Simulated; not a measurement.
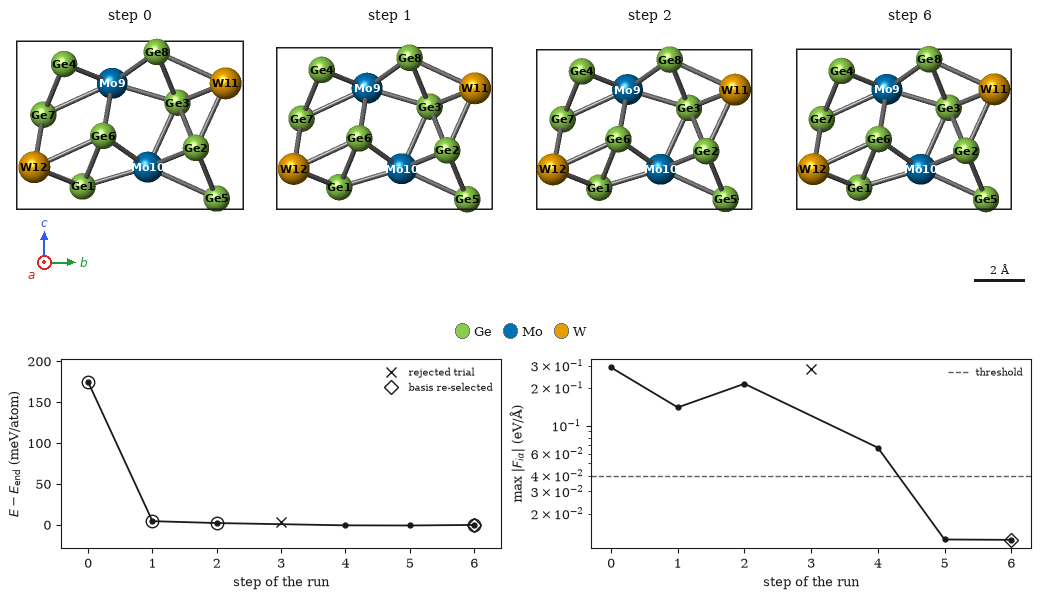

Frames of a relaxation of a crystal of Ge4MoW (a generated structure, set up in Pmc2_1) (coarse preliminary run), marked on the history of the run. The picture is a ball-and-stick view of the cell of the calculation, seen along the a axis.

These are results of an electronic-structure code, DFT PBE, scalar-relativistic, plane waves, PAW, not measurements.

The input:
```yaml
crystal:
  lattice:
    - [3.66442952, 0.0, 0.0]
    - [0.0, 9.11275965, 0.0]
    - [0.0, 0.0, 6.73528727]
  atoms:
    - { symbol: Ge, position: [0.5, 0.29070001, 0.13499999] }
    - { symbol: Ge, position: [0.0, 0.79070001, 0.36500001] }
    - { symbol: Ge, position: [0.5, 0.70929999, 0.63499999] }
    - { symbol: Ge, position: [0.0, 0.20929999, 0.86500001] }
    - { symbol: Ge, position: [0.5, 0.88190002, 0.06309998] }
    - { symbol: Ge, position: [0.0, 0.38190002, 0.43690002] }
    - { symbol: Ge, position: [0.5, 0.11809998, 0.56309998] }
    - { symbol: Ge, position: [0.0, 0.61809998, 0.93690002] }
    - { symbol: Mo, position: [0.5, 0.42160001, 0.7502] }
    - { symbol: Mo, position: [0.5, 0.57839999, 0.2502] }
    - { symbol: W, position: [0.0, 0.92160001, 0.7498] }
    - { symbol: W, position: [0.0, 0.07839999, 0.2498] }
basis:
  ecutwfc: 420
kpoints:
  mp_grid: { grid: [6, 2, 4] }
hamiltonian:
  xc: pbe
scf:
  occupations: { method: gaussian, width: 0.1 }
  lower_state_search: "off"
output:
  forces: true
  stress: true
  eigenvalues: true
relax:
  adjacent_minimum: "off"
  f_tol: 0.04
  max_steps: 70
  cell: { stress_tol: 0.4 }
```

Command:
```bash
dft run input.yaml --threads 4 --pin off --max-ram 8192MiB --backend cpu --events-out ev --progress --plain --runs-dir out
```

What happens along the run?

After 4 accepted moves (6 points after the start) the energy has fallen by 175 meV per atom. The largest force component goes from 0.29 to 0.012 eV/Å. The pressure goes from −17.84 to 0.01 GPa. The line search rejected the trial step at point 3 of the run, counted from 0. The SCF was repeated once at an unchanged geometry on a basis and grid sized afresh for the cell, which shifted the energy by 0.7 meV per atom at most. The largest moves relative to the cell, 0.011 Å, are those of Ge6 and Ge8. Ge8 goes along [0 −1 2]. Largest moves by element: Ge 0.011 Å, Mo 0.008 Å, W 0.003 Å. The volume changes by −14.3 %, with a 3.664 → 3.483 Å (−5.0 %), b 9.113 → 8.623 Å (−5.4 %), c 6.735 → 6.415 Å (−4.8 %). Near-neighbour distances that change, for instance: Ge5–Mo10 3.039 → 2.875 Å, Ge6–W12 3.039 → 2.885 Å, Ge2–Mo10 2.774 → 2.624 Å, Ge6–Mo9 2.818 → 2.670 Å. The space group stays Pmc2_1 (No. 26). Energy changes below include the shifts from bases selected anew. From step 0 to 1: Ge atoms move most (0.02 Å), volume −12.2 %, energy −170 meV per atom. From step 1 to 2: Ge atoms move most (0.05 Å), volume −3.5 %, energy −2.3 meV per atom. From step 2 to 6: Ge atoms move most (0.03 Å), volume +1.2 %, energy −2.3 meV per atom.

The PBE cell relaxation behind this (12 atoms in its input) needed 62 s of wall time on 4 threads of Intel Xeon Platinum 8581C (Emerald Rapids), with a peak memory of 1.1 GiB. The host was shared with other jobs. The program was a development build.
